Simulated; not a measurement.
**Amorphous Li3PO4: valence band and core levels**

How wide do site differences make the core lines of amorphous Li3PO4?

Program: an electronic-structure code. Level of theory: DFT, PBE, plane-wave PAW, default files, scalar-relativistic. Results are calculated unless marked as measured.

### Step 1. The starting structure

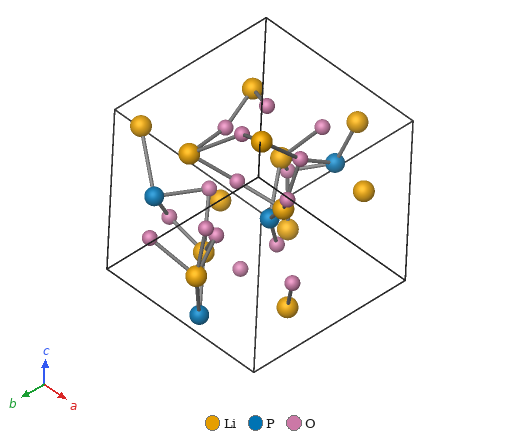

The starting structure, seen from a free direction (lithium orange, phosphorus blue, oxygen pink). Bonds to atoms that aren't drawn are left out. Some periodic images of atoms are drawn too.

The cell holds 32 atoms: 12 Li, 4 P and 16 O. Its edges and angles: a = 7.045 Å, b = 7.045 Å, c = 7.045 Å, α = 90.0°, β = 90.0°, γ = 90.0°. How the cell was made: glass; density 2.2 g/cm³; hottest run set to 2400 K; random start, relaxed, three short dynamics runs, relaxed.

### Step 2. Relaxing the atoms

Random starting positions are first pushed apart, with loose settings.

File input.yaml:

```yaml
crystal:
  lattice:
    - [7.0445875926, 0.0, 0.0]
    - [0.0, 7.0445875926, 0.0]
    - [0.0, 0.0, 7.0445875926]
  atoms:
    - { symbol: Li, position: [0.6250954666, 0.897213801, 0.7756856902] }
    - { symbol: Li, position: [0.22520719, 0.3001662849, 0.8735534454] }
    - { symbol: Li, position: [0.0052653046, 0.8212284184, 0.7970694288] }
    - { symbol: Li, position: [0.4679349528, 0.3030324268, 0.2784256121] }
    - { symbol: Li, position: [0.0356802788, 0.5148888203, 0.4662060253] }
    - { symbol: Li, position: [0.5077722363, 0.8713393767, 0.361264059] }
    - { symbol: Li, position: [0.8740770261, 0.6622147383, 0.1316158158] }
    - { symbol: Li, position: [0.0302888339, 0.0202155734, 0.252768678] }
    - { symbol: Li, position: [0.5749529338, 0.4462730363, 0.7503921913] }
    - { symbol: Li, position: [0.8066108543, 0.1779533112, 0.9701559537] }
    - { symbol: Li, position: [0.3231699866, 0.7239856358, 0.005706674] }
    - { symbol: Li, position: [0.8721792334, 0.1791881714, 0.5798622803] }
    - { symbol: P, position: [0.6324144393, 0.5632889226, 0.4742624905] }
    - { symbol: P, position: [0.5790412662, 0.9549529651, 0.061468883] }
    - { symbol: P, position: [0.1836593947, 0.8922266491, 0.5127528112] }
    - { symbol: P, position: [0.9267288174, 0.4405511195, 0.9431811245] }
    - { symbol: O, position: [0.3382314821, 0.1443248195, 0.1603995574] }
    - { symbol: O, position: [0.8169158026, 0.936298833, 0.4939012134] }
    - { symbol: O, position: [0.1925956299, 0.5390198294, 0.1133930974] }
    - { symbol: O, position: [0.5411894102, 0.1404192022, 0.7448907546] }
    - { symbol: O, position: [0.0800185403, 0.8016121098, 0.1323859764] }
    - { symbol: O, position: [0.376939727, 0.6567847971, 0.2578848307] }
    - { symbol: O, position: [0.6927770424, 0.4497346703, 0.0433605405] }
    - { symbol: O, position: [0.3800887691, 0.9858611284, 0.5655646497] }
    - { symbol: O, position: [0.1968332179, 0.1685103515, 0.6705048571] }
    - { symbol: O, position: [0.3360873332, 0.0678943901, 0.3699852193] }
    - { symbol: O, position: [0.3876282405, 0.7313305851, 0.601057907] }
    - { symbol: O, position: [0.8299059282, 0.7091097455, 0.5240491334] }
    - { symbol: O, position: [0.7807976944, 0.6103381574, 0.8987131536] }
    - { symbol: O, position: [0.2960255736, 0.4484294724, 0.4236626567] }
    - { symbol: O, position: [0.1703759929, 0.4161843023, 0.6602775772] }
    - { symbol: O, position: [0.0802970436, 0.2087686605, 0.4419319619] }
kpoints:
  mp_grid: { grid: [1, 1, 1] }
scf:
  occupations: { method: fermi_dirac, width: 0.1 }
  n_extra_bands: 22
hamiltonian:
  xc: pbe
  pseudopotentials: { kind: paw }
output:
  forces: true
basis:
  ecutwfc: 320
relax:
  f_tol: 0.2
  max_steps: 25
```

Run with:

```console
$ dft run input.yaml --threads 3 --pin off --max-ram 8192MiB --backend cpu --events-out ev --progress --plain --runs-dir out
```

Numbers of over 12 decimals in the logs are rounded to 6 here.

Output:

```text
Warning: basis.ecutwfc = 320 eV is below the records' recommended 420 eV, and the density's cutoff is lower with it unless basis.ecutrho_ratio is high enough to keep the records' density cutoff: compare with a run at a higher cutoff
scf.n_extra_bands = 22 over 76 filled bands (N_el = 152.0): the run solves 98 bands
Engine: dft, x86_64-unknown-linux-gnu
Pseudopotentials: kind: paw
Pseudopotential: Li, paw, valence charge 3, recommended cutoff 420 eV (normal), Li.paw
Pseudopotential: P, paw, valence charge 5, recommended cutoff 420 eV (normal), P.paw
Pseudopotential: O, paw, valence charge 6, recommended cutoff 420 eV (normal), O.paw
Functional definition: PBE
  parameter kappa = 0.804
  parameter beta = 0.066725
  exchange = pbe_x(kappa = kappa, mu = beta*pi^2/3)
  correlation = pbe_c(beta = beta)
Crystal: 32 atoms, lattice volume = 349.596 Å³
Basis set: ecut = 320 eV, 4553 PW (Γ), exchange–correlation on 90×90×90 points (8 copies of the dense FFT grid, shifted against one another)
Bands: 98, of which v1, the nominal top of the filled ones, is band 76 counted from 1 (75 counted from 0)
Symmetry: 1 space group operations
Space group: P1 (ITA 1), of the structure as read, at distance tolerance 7.0e-5 Å
k-points: 1
Non-local potential: Li, projectors of the file, l = 0: 3, l = 1: 2, l = 2: 1
Non-local potential: P, projectors of the file, l = 0: 2, l = 1: 2, l = 2: 2
Non-local potential: O, projectors of the file, l = 0: 2, l = 1: 2, l = 2: 1
PAW form: soft (Blöchl's): semilocal exchange-correlation on the pseudo side does not see the compensation charge
PAW one-centre angular grid: Li, 110 points (default); XC on 64 Gauss nodes
PAW one-centre angular grid: P, 110 points (default); XC on 64 Gauss nodes
PAW one-centre angular grid: O, 110 points (default); XC on 64 Gauss nodes
Initial density: superposition of atomic densities (neutral atoms: chi_scale 0, normalization atom), corrected by the library's trained network
Initial wavefunctions: pseudopotential atomic-orbital guess
Functional: x = pbe(κ = 0.804, μ = 0.219515), c = pbe(β = 0.066725)
SCF iter   1: F=—  HF=-14519.146829 eV  |F-HF|=—  |Δ(HF+E_count)|=         —  Δρ=2.90e-2  dr2=3.73e0  ethr=1.77e-3  ⟨swp⟩=7.0  Hψ=432  notcnv=0  defer=5
preconditioner: auto → LDOS  [metal: Δε(μ)=0.052 eV  Ē_g=10.119 eV  σ=0.100 eV  W_gap=0.13  n_scr=80 (ndim 8)  ℏωp=22.1 eV  f_vac=0.032  D(μ)=16.11/eV (n_scr^D=146)  β→1.0]
SCF iter   2: F=—  HF=-14518.937045 eV  |F-HF|=—  |Δ(HF+E_count)|=   2.10e-1  Δρ=1.98e-2  dr2=1.31e0  ethr=1.77e-3  ⟨swp⟩=2.0  Hψ=174  notcnv=0  defer=5
SCF iter   3: F=—  HF=-14518.850310 eV  |F-HF|=—  |Δ(HF+E_count)|=   8.67e-2  Δρ=4.64e-3  dr2=9.32e-2  ethr=8.63e-4  ⟨swp⟩=3.0  Hψ=138  notcnv=0  defer=5
[...]
relax step   2: F+E_penalty+E_count = -14525.16120648 eV  Δ(F+E_penalty+E_count) = -6.311e0 eV  max|allowed force component| = 5.205e0 eV/Å  Δτ_max = 0.1990 Å  (11 SCF iters, dr2 threshold 1.00e-4 eV, accepted)
relax step   5: F+E_penalty+E_count = -14541.91111363 eV  Δ(F+E_penalty+E_count) = -4.382e0 eV  max|allowed force component| = 3.923e0 eV/Å  Δτ_max = 0.1952 Å  (9 SCF iters, dr2 threshold 1.00e-4 eV, accepted)
relax step  10: F+E_penalty+E_count = -14557.62387141 eV  Δ(F+E_penalty+E_count) = -2.125e0 eV  max|allowed force component| = 2.565e0 eV/Å  Δτ_max = 0.1939 Å  (9 SCF iters, dr2 threshold 1.00e-4 eV, accepted)
relax step  15: F+E_penalty+E_count = -14566.06338256 eV  Δ(F+E_penalty+E_count) = -1.571e0 eV  max|allowed force component| = 3.074e0 eV/Å  Δτ_max = 0.1949 Å  (7 SCF iters, dr2 threshold 1.00e-4 eV, accepted)
relax step  20: F+E_penalty+E_count = -14570.77983292 eV  Δ(F+E_penalty+E_count) = -6.578e-1 eV  max|allowed force component| = 1.181e0 eV/Å  Δτ_max = 0.1951 Å  (8 SCF iters, dr2 threshold 1.00e-4 eV, accepted)
relax step  25: F+E_penalty+E_count = -14573.01021830 eV  Δ(F+E_penalty+E_count) = -5.093e-1 eV  max|allowed force component| = 5.522e-1 eV/Å  Δτ_max = 0.2000 Å  (10 SCF iters, accepted)
Step failed. What follows is not a result of the run: it is the report of the last solve that finished, which converged after 10 SCF iterations.
Free energy (F): -14573.010218 eV
Harris-Foulkes:  -14573.010218 eV  (|F-HF|=6.01e-8)
Internal energy: -14573.010205 eV  (E = F + TS)
E sigma→0 (E₀):  -14573.010212 eV
Entropy (-TS):   -0.000013 eV (-0.000 meV/atom)
Fermi energy:    5.009670 eV
--- Per-component energies (eV) ---
  E_band       = -1476.822693
  E_kinetic    = 3441.820446
  E_local      = -9295.939029  (includes V_loc(G=0)·N_el)
  E_nonlocal   = 470.309421
  E_hartree    = 3303.303007
  E_xc         = -1582.735043
  E_vxc        = -1950.830100  (∫ρ·V_xc dr)
  E_paw        = -5052.987996  (= ΣΔE_a)
  E_vpaw       = -748.897817  (= ΣTr[D̂ρ^β])
  E_aug_tail   = 0.106749  (compensation charges beyond the density's cutoff)
  E_ewald      = -5856.887761
  E_smearing   = -0.000013  (= −TS)
  E_closure    = -0.000000  (closes the sum)
  Σ components = -14573.010218   (vs F -14573.010218, Δ=0.00e0)
--- Forces (eV/Å), atoms counted from 1 ---
  atom   1  Li     0.00289061     0.00066050     0.01502693
  atom   2  Li     0.22481279    -0.05811140    -0.28483229
  atom   3  Li     0.18314253    -0.12543359    -0.12572449
  atom   4  Li    -0.08646165     0.08902619     0.13027286
  atom   5  Li    -0.06704537    -0.02003109    -0.01768846
  atom   6  Li    -0.00259141    -0.09577433     0.01859246
  atom   7  Li     0.04954152     0.06965012    -0.04517817
  atom   8  Li    -0.15364261    -0.02067885    -0.37253587
[...]
atom  29  O      0.02223127    -0.23794676    -0.01769119
  atom  30  O      0.30192642     0.55221922     0.01418167
  atom  31  O      0.22471701     0.29848313     0.12295429
  atom  32  O     -0.08921421    -0.02641705     0.13614988
  max |Σ_I F_I| component: 2.94e-4 eV/Å
End of that report.
Error: geometry relaxation did not converge after 25 steps: max|allowed force component| = 5.52e-1 eV/Å (threshold 2.0e-1). Raise `relax.max_steps` over both its present limit and 25, loosen `relax.f_tol`, or start from a geometry closer to equilibrium. Where this run's directory can be resumed (`checkpoint.write`), a resume goes on for up to `relax.max_steps` more
```

Elapsed: 37 s, on 3 threads of Intel Xeon at 2.80GHz (Skylake/Cascade Lake), shared host; peak memory 0.41 GiB.

No converged result was reached; the numbers in the log don't describe the system.

The program's message: “Error: geometry relaxation did not converge after 25 steps: max|allowed force component| = 5.52e-1 eV/Å (threshold 2.0e-1). Raise `relax.max_steps` over both its present limit and 25, loosen `relax.f_ …”

(Part 1 of 7 ends here.)

[Logs are printed without paths, hosts, clocks, repeated set-up lines and the standing remarks that a program may print on its own settings, such as how far it seeks lower states.]

[Hosts, paths, dates, database ids (printed as entryN), source tags and the programs' standing remarks are cut or masked in the printed files.]

[Maps of the electrostatic potential energy from the program leave out the sawtooth potential of an applied field or a dipole correction, so their vacuum need not be flat; work functions include it.]
